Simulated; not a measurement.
## Single-point calculation of Mn₂Cu₃

System: Mn₂Cu₃ (R-3m, 5 atoms in the cell).
Method: DFT, PBE, plane waves, PAW, spin-polarised.

The structure was made by a generator, so it may or may not be a known phase. Figures and captions count atoms from 1; the log counts them from 0 in places.

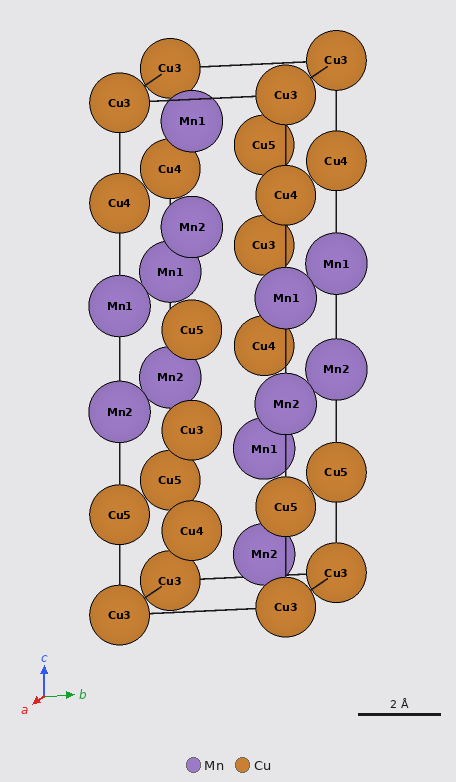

Fig. 1: The structure as given in the input (spheres-only view of the cell 3 times as large as that of the calculation, set on its symmetry axes, seen slightly off an axis; atoms are numbered from 1 in the order of the input).

Input file:
```yaml
crystal:
  lattice:
    - [2.0914422193, 1.2074947283, 4.2918908542]
    - [-2.0914422193, 1.2074947283, 4.2918908542]
    - [0.0, -2.4149894566, 4.2918908542]
  atoms:
    - { symbol: Mn, position: [0.6033014448, 0.6033014448, 0.6033014448], spin: 3.86 }
    - { symbol: Mn, position: [0.3966985552, 0.3966985552, 0.3966985552], spin: 3.86 }
    - { symbol: Cu, position: [0.0, 0.0, 0.0], spin: 0.13 }
    - { symbol: Cu, position: [0.8040413371, 0.8040413371, 0.8040413371], spin: 0.12 }
    - { symbol: Cu, position: [0.1959586629, 0.1959586629, 0.1959586629], spin: 0.12 }
basis:
  ecutwfc: "700 eV"
kpoints:
  mp_grid: { grid: [12, 12, 12] }
hamiltonian:
  xc: pbe
scf:
  occupations: { method: gaussian, width: 0.1 }
output:
  forces: true
  eigenvalues: true
  stress: true
magnetization:
  spin_polarized: true
```

Launched with:
```bash
dft run input.yaml --threads 1 --pin off --max-ram 2560MiB --backend cpu --events-out ev --progress --plain --runs-dir out
```

Log:
```
Engine: dft, aarch64-unknown-linux-gnu
Pseudopotentials: kind: paw
Pseudopotential: Mn, paw, valence charge 15, recommended cutoff 420 eV (normal), Mn.paw
Pseudopotential: Cu, paw, valence charge 19, recommended cutoff 420 eV (normal), Cu.paw
Functional definition: PBE
  parameter kappa = 0.804
  parameter beta = 0.06672455060314922
  exchange = pbe_x(kappa = kappa, mu = beta*pi^2/3)
  correlation = pbe_c(beta = beta)
Crystal: 5 atoms, lattice volume = 65.033 Å³
Basis set: ecut = 700 eV, 2719 PW (Γ), exchange–correlation on 90×90×90 points (8 copies of the dense FFT grid, shifted against one another)
Bands: 58, of which v1, the nominal top of the filled ones, is band 44 counted from 1 (43 counted from 0)
Symmetry: 12 space group operations
Space group: R-3m (ITA 166), of the structure as read, at distance tolerance 4.0e-5 Å
Magnetic group: BNS 166.97 (UNI 1327), of the structure as read, at distance tolerance 4.0e-5 Å
k-points: 189 of 1728
Non-local potential: Mn, projectors of the file, l = 0: 3, l = 1: 2, l = 2: 3, l = 3: 1
Non-local potential: Cu, projectors of the file, l = 0: 3, l = 1: 2, l = 2: 3, l = 3: 1
PAW form: soft (Blöchl's): semilocal exchange-correlation on the pseudo side does not see the compensation charge
PAW one-centre angular grid: Mn, 590 points (default); XC on 64 Gauss nodes
PAW one-centre angular grid: Cu, 590 points (default); XC on 64 Gauss nodes
Initial density: superposition of atomic densities (chi_scale 0.1, normalization cell)
Starting moments: Σ|m| = 8.09 μB on 5 of 5 sites
Initial wavefunctions: pseudopotential atomic-orbital guess
Functional: x = pbe(κ = 0.804, μ = 0.2195149727645171), c = pbe(β = 0.06672455060314922)
SCF iter   1: F=—  HF=-27675.836585 eV  |F-HF|=—  |Δ(HF+E_count)|=         —  Δρ=1.95e-1 (↑1.30e-1 ↓1.95e-1)  dr2=5.04e1  dr2_m=8.18e-1  M=7.258 μB ∫|m|=7.447 μB  β_m=0.30  ethr=3.10e-3  ⟨swp⟩=4.5  Hψ=65862  notcnv=0  defer=270
Mixer restart at iter 1: flushing history
preconditioner: auto → Kerker (q_TF=auto, 2.864 Å⁻¹)  [metal: Δε(μ)=0.001 eV  Ē_g=7.965 eV  σ=0.100 eV  W_gap=0.01  n_scr=20 (ndim 8)  ℏωp=31.6 eV  f_vac=0.000  D(μ)=5.53/eV (n_scr^D=64)]
spin=Collinear: Kerker preconditioning applied to the charge; magnetization (m = ρ↑ − ρ↓) channel mixes plain (no charge-response kernel on spin).
SCF iter   2: F=—  HF=-27673.484357 eV  |F-HF|=—  |Δ(HF+E_count)|=    2.35e0  Δρ=3.40e-2 (↑3.40e-2 ↓2.77e-2)  dr2=7.32e-1  dr2_m=7.14e-2  M=7.683 μB ∫|m|=7.936 μB  β_m=0.28  ethr=3.10e-3  ⟨swp⟩=3.0  Hψ=50531  notcnv=0  defer=2325
SCF iter   3: F=—  HF=-27672.402021 eV  |F-HF|=—  |Δ(HF+E_count)|=    1.08e0  Δρ=3.65e-2 (↑1.79e-2 ↓3.65e-2)  dr2=2.06e0  dr2_m=1.01e-1  M=7.655 μB ∫|m|=7.975 μB  β_m=0.41  ethr=8.41e-4  ⟨swp⟩=2.0  Hψ=44545  notcnv=0  defer=2339
SCF iter   4: F=—  HF=-27672.278821 eV  |F-HF|=—  |Δ(HF+E_count)|=   1.23e-1  Δρ=2.51e-2 (↑1.48e-2 ↓2.51e-2)  dr2=9.78e-1  dr2_m=2.71e-2  M=7.626 μB ∫|m|=8.042 μB  β_m=0.37  ethr=8.41e-4  ⟨swp⟩=2.0  Hψ=32901  notcnv=0  defer=2334
SCF iter   5: F=—  HF=-27672.175773 eV  |F-HF|=—  |Δ(HF+E_count)|=   1.03e-1  Δρ=9.24e-3 (↑7.60e-3 ↓9.24e-3)  dr2=2.02e-1  dr2_m=3.30e-3  M=7.592 μB ∫|m|=8.090 μB  β_m=0.38  ethr=8.41e-4  ⟨swp⟩=2.0  Hψ=34452  notcnv=0  defer=2325
SCF iter   6: F=—  HF=-27672.182430 eV  |F-HF|=—  |Δ(HF+E_count)|=         —  Δρ=4.50e-3 (↑4.50e-3 ↓4.03e-3)  dr2=3.90e-2  dr2_m=4.75e-4  M=7.586 μB ∫|m|=8.112 μB  β_m=0.38  ethr=2.32e-4  ⟨swp⟩=2.2  Hψ=31696  notcnv=0  defer=2328
Mixer restart at iter 6: flushing history
SCF iter   7: F=—  HF=-27672.189243 eV  |F-HF|=—  |Δ(HF+E_count)|=   6.81e-3  Δρ=3.76e-3 (↑3.76e-3 ↓3.70e-3)  dr2=1.98e-2  dr2_m=2.83e-4  M=7.585 μB ∫|m|=8.120 μB  β_m=0.69  ethr=4.48e-5  ⟨swp⟩=1.3  Hψ=22856  notcnv=0  defer=2322
SCF iter   8: F=—  HF=-27672.204975 eV  |F-HF|=—  |Δ(HF+E_count)|=   1.57e-2  Δρ=3.74e-3 (↑2.69e-3 ↓3.74e-3)  dr2=1.75e-2  dr2_m=3.85e-4  M=7.591 μB ∫|m|=8.145 μB  β_m=0.64  ethr=2.28e-5  ⟨swp⟩=2.0  Hψ=41699  notcnv=0  defer=2315
SCF iter   9: F=—  HF=-27672.200618 eV  |F-HF|=—  |Δ(HF+E_count)|=   4.36e-3  Δρ=1.92e-3 (↑1.26e-3 ↓1.92e-3)  dr2=4.62e-3  dr2_m=2.31e-4  M=7.601 μB ∫|m|=8.161 μB  β_m=0.66  ethr=2.01e-5  ⟨swp⟩=2.0  Hψ=41983  notcnv=0  defer=2316
SCF iter  10: F=—  HF=-27672.200135 eV  |F-HF|=—  |Δ(HF+E_count)|=   4.83e-4  Δρ=7.58e-4 (↑4.99e-4 ↓7.58e-4)  dr2=7.69e-4  dr2_m=3.87e-5  M=7.603 μB ∫|m|=8.163 μB  β_m=0.74  ethr=5.31e-6  ⟨swp⟩=2.0  Hψ=29602  notcnv=0  defer=2313
SCF iter  11: F=—  HF=-27672.200177 eV  |F-HF|=—  |Δ(HF+E_count)|=   4.26e-5  Δρ=5.60e-4 (↑4.20e-4 ↓5.60e-4)  dr2=3.67e-4  dr2_m=1.03e-5  M=7.605 μB ∫|m|=8.164 μB  β_m=0.59  ethr=8.84e-7  ⟨swp⟩=2.0  Hψ=30189  notcnv=0  defer=2313
SCF iter  12: F=—  HF=-27672.200107 eV  |F-HF|=—  |Δ(HF+E_count)|=   7.00e-5  Δρ=1.77e-4 (↑1.53e-4 ↓1.77e-4)  dr2=4.40e-5  dr2_m=2.00e-6  M=7.605 μB ∫|m|=8.165 μB  β_m=0.72  ethr=4.22e-7  ⟨swp⟩=2.0  Hψ=28565  notcnv=0  defer=2313
SCF iter  13: F=—  HF=-27672.200099 eV  |F-HF|=—  |Δ(HF+E_count)|=   7.70e-6  Δρ=5.39e-5 (↑5.39e-5 ↓4.35e-5)  dr2=4.48e-6  dr2_m=1.48e-7  M=7.605 μB ∫|m|=8.165 μB  β_m=0.60  ethr=5.05e-8  ⟨swp⟩=2.0  Hψ=29611  notcnv=0  defer=2313
SCF iter  14: F=—  HF=-27672.200099 eV  |F-HF|=—  |Δ(HF+E_count)|=   1.35e-7  Δρ=3.29e-5 (↑2.16e-5 ↓3.29e-5)  dr2=1.96e-6  dr2_m=4.74e-8  M=7.605 μB ∫|m|=8.166 μB  β_m=0.80  ethr=5.14e-9  ⟨swp⟩=2.0  Hψ=29534  notcnv=0  defer=2313
SCF iter  15: F=—  HF=-27672.200099 eV  |F-HF|=—  |Δ(HF+E_count)|=   1.93e-7  Δρ=9.06e-6 (↑5.22e-6 ↓9.06e-6)  dr2=1.16e-7  dr2_m=3.24e-9  M=7.605 μB ∫|m|=8.166 μB  β_m=0.90  ethr=2.25e-9  ⟨swp⟩=2.0  Hψ=29610  notcnv=0  defer=2313
SCF iter  16: F=-27672.200099 eV  HF=-27672.200099 eV  |F-HF|=2.73e-8  |Δ(HF+E_count)|=   3.59e-8  Δρ=4.85e-6 (↑3.44e-6 ↓4.85e-6)  dr2=3.26e-8  dr2_m=4.29e-10  M=7.605 μB ∫|m|=8.166 μB  ethr=1.15e-10  ⟨swp⟩=7.6  Hψ=98022  notcnv=0
SCF 1 converged in 16 iterations: F = -27672.200099 eV  dr2 = 3.26e-8
  greatest PAW one-centre occupation: 1.003 electrons in one spin orbital (limit 2), on the Mn atom at site 1 (counted from 0), in its partial waves of l = 1
```

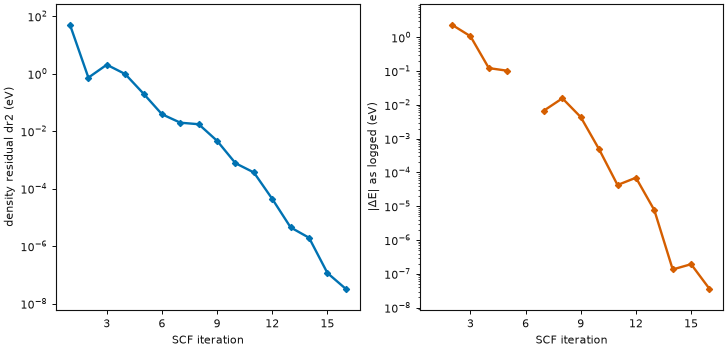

Fig. 2: Convergence of the self-consistent field: density residual dr2 and size of the energy change against the SCF iteration. The residual comes down, with one marked jump up, by a factor of about 3, at step 3.

```
WARN: an SCF from ferrimagnetic starting moments (-3.86, 3.86, 0.13, 0.12, 0.12 Bohr magnetons, atom by atom) was not made, by what the run has read of turns of its moments that order reads lower: the deck asks for what bars it, or types moments that do (magnetization.spin_polarized, in the input reference, names some of the keys), or the run goes by scf.lower_state_search: light, the default, which as a rule tries one only behind a close that has lost an order of both signs, or on which an open d or half-filled 4f shell of a PAW file has lost a moment that was set nearer to Hund's than to what is left; or, under a Hubbard U, one that names an f shell that the input leaves bare beside given moments, or a larger moment for a shell of low spin that is given one. standard, with a start from the atoms, tries one behind each close (in a relaxation, ahead of its steps or at their end). To set out from that order, type those moments (crystal.atoms[].spin; where shells were raised to Hund's moment, beside crystal.symmetry.detect: false) under scf.lower_state_search: light. The bands of the close that named these starting moments, or of the one ahead of a search that led to it (under cold or Methfessel-Paxton smearing those of the Gaussian ahead of it) read a cost of -224.98 meV for the turn to them, carried on from a small turn (-224.98 by the pairs of d shells alone)
SCF converged after 16 iterations
Magnetization: 7.6054 μB (47.3027 up, 39.6973 down)
Absolute magnetization: 8.1753 μB (∫|ρ↑−ρ↓|, with the PAW one-centre terms)
Spin contamination: 0.2890 ħ² per cell (⟨S²⟩ above its minimum at these occupations)
Per-site moments (μB) at R_I (Å): [(3.5114112842164418, 1.051496215176786), (3.511411284216442, 1.0514962151767862), (0.11428139028988114, 1.0407785764634414), (0.1093298807053626, 1.0407785764634419), (0.10932988070536244, 1.0407785764634414)]
Free energy (F): -27672.200099 eV
Harris-Foulkes:  -27672.200099 eV  (|F-HF|=2.73e-8)
Internal energy: -27672.182200 eV  (E = F + TS)
E sigma→0 (E₀):  -27672.191150 eV
Entropy (-TS):   -0.017900 eV (-3.580 meV/atom)
Fermi energy:    15.823437 eV
--- Per-component energies (eV) ---
  E_band       = -1592.764625
  E_kinetic    = 1501.295638
  E_local      = -16411.463081  (includes V_loc(G=0)·N_el)
  E_nonlocal   = 1657.941591
  E_hartree    = 7123.704598
  E_xc         = -493.752951
  E_vxc        = -634.596073  (∫ρ·V_xc dr)
  E_paw        = -7590.130206  (= ΣΔE_a)
  E_vpaw       = -1953.329315  (= ΣTr[D̂ρ^β])
  E_aug_tail   = 0.000243  (compensation charges beyond the density's cutoff)
  E_ewald      = -13459.778032
  E_smearing   = -0.017900  (= −TS)
  E_closure    = -0.000000  (closes the sum)
  Σ components = -27672.200099   (vs F -27672.200099, Δ=0.00e0)
--- Forces (eV/Å), atoms counted from 1 ---
  atom   1  Mn    -0.00000000    -0.00000000    -0.00081532
  atom   2  Mn     0.00000000    -0.00000000     0.00081532
  atom   3  Cu     0.00000000     0.00000000     0.00000000
  atom   4  Cu    -0.00000000     0.00000000     0.00831756
  atom   5  Cu     0.00000000     0.00000000    -0.00831756
  max |Σ_I F_I| component: 6.94e-18 eV/Å
--- Stress (GPa, compression-positive) ---
       -0.007427       0.000000       0.000000
        0.000000      -0.007427       0.000000
        0.000000       0.000000       0.005215
  P = ⅓ Tr σ = -0.0032 GPa (-0.032 kbar)
--- Band table (eV; the first three rows and the last of 378) ---
  k-point 0 ↑: bands = ["-97.0962", "-97.0841", "-97.0768", "-65.1097", "-65.0898", "-54.4811", "-54.4811", "-54.4550", "-54.4550", "-54.4533", "-54.4408", "-54.4173", "-54.4173", "-54.3932", "-33.9436", "-33.8421", "-33.8421", "-33.8201", "-33.8201", "-33.8187", "6.9663", "11.7162", "11.7162", "11.7686", "11.7686", "11.9261", "11.9674", "11.9674", "11.9695", "11.9695", "12.2300", "12.4451", "12.6113", "12.6770", "12.6770", "13.1322", "13.4645", "13.4645", "13.8880", "13.8880", "14.0227", "14.0227", "14.3871", "14.3871", "14.5141", "14.5141", "17.7443", "18.3579", "21.2798", "21.2798", "21.3114", "21.3114", "22.1098", "22.5965", "24.1217", "24.1771", "24.1771", "24.8429"]
  k-point 1 ↑: bands = ["-97.0962", "-97.0840", "-97.0769", "-65.1096", "-65.0900", "-54.4812", "-54.4811", "-54.4564", "-54.4552", "-54.4513", "-54.4411", "-54.4176", "-54.4172", "-54.3933", "-33.9432", "-33.8433", "-33.8424", "-33.8199", "-33.8199", "-33.8183", "7.0588", "11.6247", "11.7072", "11.7395", "11.7947", "11.8015", "11.8400", "11.9445", "12.0174", "12.1868", "12.3724", "12.4348", "12.6346", "12.6763", "12.7254", "13.1579", "13.4601", "13.4816", "13.8609", "13.8886", "13.9423", "13.9478", "14.3329", "14.3742", "14.5320", "14.5878", "17.5938", "18.5707", "19.6834", "20.3877", "21.4371", "22.3439", "22.7400", "23.1617", "23.3225", "23.6336", "23.9131", "25.8091"]
  k-point 2 ↑: bands = ["-97.0961", "-97.0837", "-97.0772", "-65.1091", "-65.0905", "-54.4812", "-54.4811", "-54.4579", "-54.4557", "-54.4482", "-54.4417", "-54.4182", "-54.4166", "-54.3935", "-33.9421", "-33.8464", "-33.8430", "-33.8194", "-33.8194", "-33.8173", "7.3333", "11.4283", "11.5436", "11.7042", "11.7436", "11.8058", "11.8701", "11.9414", "12.0893", "12.3242", "12.4399", "12.6393", "12.6750", "12.6999", "12.8328", "13.2284", "13.4433", "13.5284", "13.7502", "13.7694", "13.8260", "13.8967", "14.2113", "14.3491", "14.5348", "14.7042", "17.2793", "18.0661", "19.0550", "19.6692", "21.1432", "22.1428", "22.2566", "22.8587", "23.5745", "24.0738", "25.4929", "27.1295"]
  k-point 188 ↓: bands = ["-96.8935", "-96.8705", "-96.8626", "-61.2331", "-61.2322", "-54.2760", "-54.2760", "-54.2559", "-54.2490", "-54.2490", "-54.2345", "-54.2153", "-54.2115", "-54.2115", "-30.0976", "-30.0700", "-30.0700", "-30.0230", "-30.0230", "-30.0228", "9.1280", "9.4260", "11.6934", "11.6934", "11.9164", "12.3667", "12.3667", "12.4233", "12.4233", "12.5577", "12.9761", "12.9761", "13.3481", "13.3481", "13.6413", "13.6413", "13.8647", "14.8995", "14.8995", "15.8175", "16.5547", "16.5547", "17.3642", "17.3642", "18.1007", "18.1698", "18.1698", "21.4725", "21.4725", "21.6037", "22.2281", "22.2281", "23.7827", "23.8786", "23.8786", "24.7778", "27.3780", "28.4289"]
```

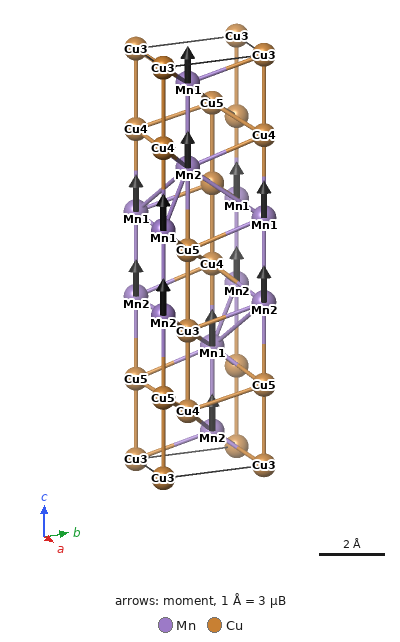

Fig. 3: Magnetic moments of the sites as black arrows (ball-and-stick view of the cell 3 times as large as that of the calculation, set on its symmetry axes, seen slightly off an axis; atoms are numbered from 1 in the order of the input); small moments hardly show. The run is collinear, so the axis drawn is arbitrary. Site moments: Mn1, Mn2 (3.51 μB); all 3 Cu atoms (0.11 μB). They are counted near the atoms and needn't add up to the moment of the cell.

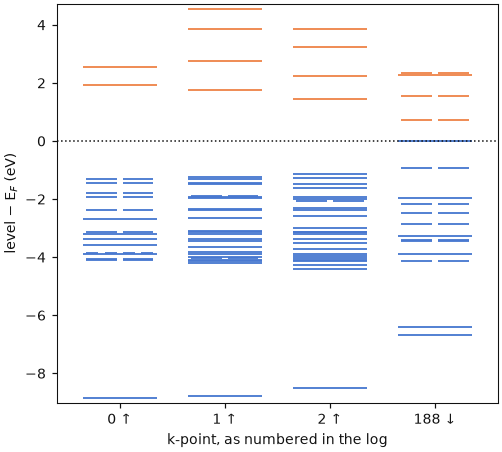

Fig. 4: Kohn–Sham levels near the Fermi level (dotted) at the few k-points that the log prints; levels within 0.02 eV of each other stand side by side. The system is metallic on the full mesh.

Results in brief:

- outcome: converged
- space group (tolerance 0.01 Å): R-3m (166)
- electrons treated: 87
- free energy: −27672.2001 eV
- Fermi energy: 15.823 eV
- gap on the k-point mesh: none (metallic)
- net moment of the cell: 7.61 μB
- integrated absolute moment: 8.18 μB
- pressure: 0.00 GPa
- largest force (length of the vector): 0.008 eV/Å
- hardware: 1 thread of Arm Neoverse V2, 24 GiB of memory available, shared host
- wall time: 4 min
- peak memory: 1.9 GiB

Settings chosen away from the usual ones: basis.ecutwfc set to 700 eV (from 420). The electronic state found may not be the lowest one. The program warns: another magnetic order may lie lower.
